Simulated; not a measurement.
```sh
dft run in.yaml --threads 2 --pin off --events-out ev --progress --plain --max-ram 4352MiB
```

```yaml
crystal:
  periodic: [false, false, false]
  atoms:
    - {symbol: Si, position_ang: [-1.009308, 0.544580, -1.448622]}
    - {symbol: Si, position_ang: [0.408866, -0.035525, 0.214277]}
    - {symbol: Cl, position_ang: [2.425848, 0.323344, 0.195352]}
    - {symbol: H, position_ang: [-2.002140, -0.109504, -0.476837]}
    - {symbol: H, position_ang: [0.176734, -0.722895, 1.515821]}
basis:
  gaussian: {orbitals: def2-TZVPP}
magnetization: {spin_polarized: true, initial_magnetization: 1}
hamiltonian: {xc: r2scan, dispersion: d4}
```

Work out the structure from the coordinates.

Formula ClH2Si2. Its SMILES string is `[H]/[Si]=[SiH]/Cl`. Among its groups: Si–H bond. The point group is Cs. It is an open-shell species. All atoms lie on one plane. Coordination: 1 Si bent; 1 Si trigonal planar.

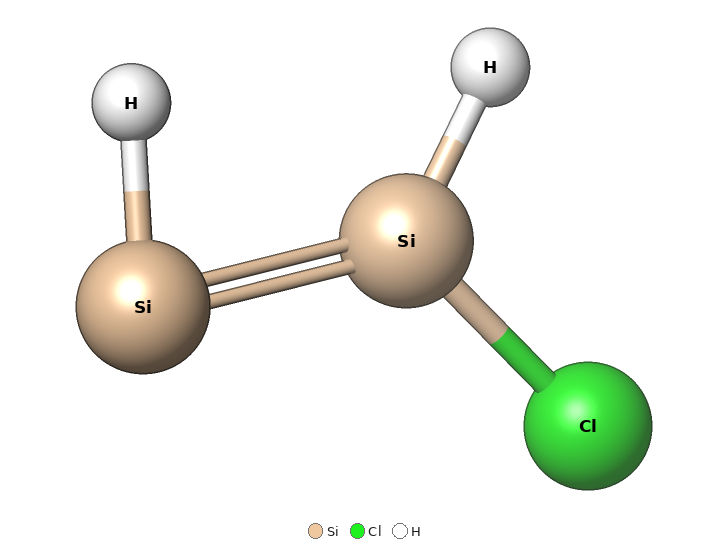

The r2SCAN-D4/def2-TZVPP run behind this (5 atoms in its input) took 8.5 s of wall time on 2 threads of Arm Neoverse V2. The host was shared with other jobs. The program was a development build.
